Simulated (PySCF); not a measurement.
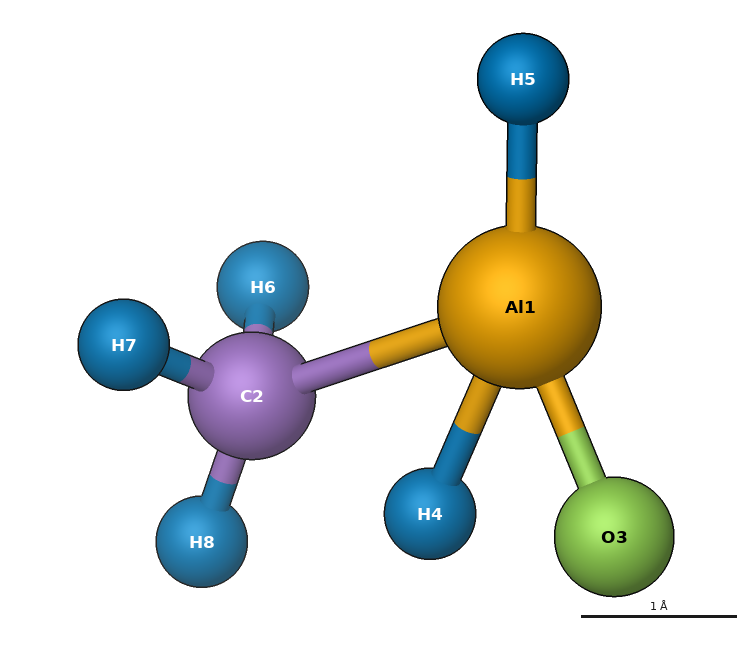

(Drawn from a calculation with PySCF.)

Atoms carry their numbers in the input. Geometry: start.

Which bond is the longest?

Answer. Al1–C2, 2.194 Å.

The PBE0-D4/def2-SVP run behind this (8 atoms in its input) took 38 s of wall time on 4 threads of Arm Neoverse V2. The host was shared with other jobs, which can slow a run.
